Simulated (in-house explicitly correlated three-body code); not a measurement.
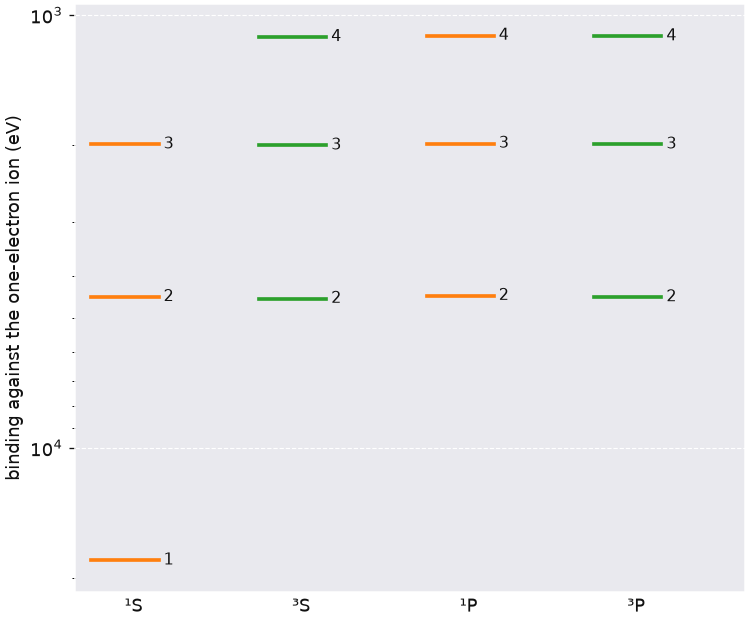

Two electrons around a point charge Z = 37.217. Computed variationally in 260 exponentially correlated functions with an in-house code, non-relativistic, converged to about 10⁻⁸ of the energy. The plot shows the bound S and P states that converged, by term and principal number n, on a logarithmic scale of binding.

> How do singlets and triplets lie?

The ground state is bound by 18.22 keV. The n = 2 states drawn run, from the deepest, 2 ³S (4522 eV), 2 ³P (4485 eV), 2 ¹S (4480 eV), 2 ¹P (4452 eV). Exchange puts 2 ³S below 2 ¹S by 42.6 eV and 2 ³P below 2 ¹P by 32.3 eV. Quantum defects n − (Z − 1)/√(2 E(binding)): 2 ³S 0.013, 2 ³P 0.005, 2 ¹S 0.004, 2 ¹P −0.002.

The run behind this took 69 s on one thread of Arm Neoverse N1. The host was shared with other jobs.
